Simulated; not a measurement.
**AlHN2Si: density, localisation and related maps**

```xyz
5

Al   -0.3530    0.0193   -0.3405
N     0.5685   -0.8572    0.8771
N    -1.2476    0.4357   -1.6524
Si    1.3993   -1.6318    1.9797
H    -1.7126    1.1570   -2.1834
```

Geometry: B3LYP-D3(BJ)/def2-SVP.

These are results of an electronic-structure code, isolated molecule in a Gaussian basis; Kohn-Sham density functional theory, functional PBE0, not measurements.

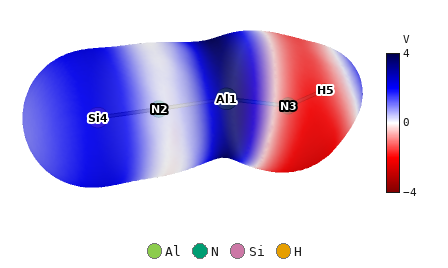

Figure 1. The electrostatic potential painted on the density surface at 0.004 e/bohr³, seen at a tilt; red is negative and blue positive.

Q: Where is the surface potential most negative and most positive?

A: The most negative region (about −2.5 V, or −58 kcal/mol for a unit charge) lies over N3, the most positive (about +3.9 V, or +90 kcal/mol for a unit charge) over Al1. N3 is a likely acceptor of a hydrogen bond.

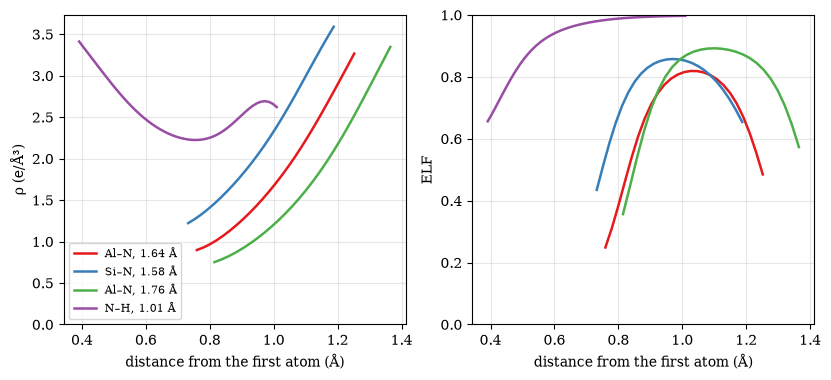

Figure 2. Total electron density and ELF along straight lines between neighbouring atoms. The curves leave out the atomic cores.

Q: What can be read from the curves?

A: Al–N (1.64 Å): ρ at the midpoint is about 1 e/Å³; the ELF peaks at about 0.80 in the valence shell of N, 0.6 Å from its nucleus, and is about 0.45 at the midpoint.
Si–N (1.58 Å): ρ at the midpoint is about 1.4 e/Å³; the ELF peaks at about 0.85 between the atoms, as expected for a short, strongly polar bond.
Al–N (1.76 Å): ρ at the midpoint is about 0.87 e/Å³; the ELF peaks at about 0.90 in the valence shell of N, 0.7 Å from its nucleus, and is about 0.65 at the midpoint.
N–H (1.01 Å): ρ at the midpoint is about 2.8 e/Å³; the ELF climbs to about 1 towards the hydrogen, as it does in any bond to H: a covalent bond by its length.

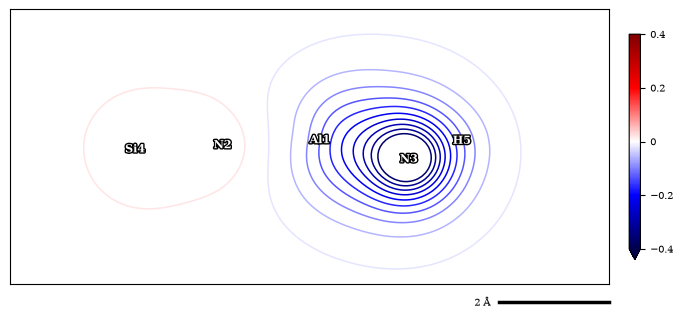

Figure 3. The HOMO on a plane 0.8 Å above the molecular plane (values in Å⁻³ᐟ²; the overall sign is arbitrary).

Q: What is the character of this orbital?

A: It lies mainly on N3 (about 70 %) and Al1 (about 25 %); it changes sign across the molecular plane (π type); π-bonding across Al1–N3. Its energy is −6.08 eV.

Cost: the run behind this (5 atoms in its input) needed 16 s of wall time on one thread of AMD EPYC (Zen 3). Command: `dft run input.yaml --threads 1 --pin off --max-ram 2610MiB --events-out events.jsonl --progress --plain --runs-dir runs`. The host was shared with other jobs. The program was a development build.
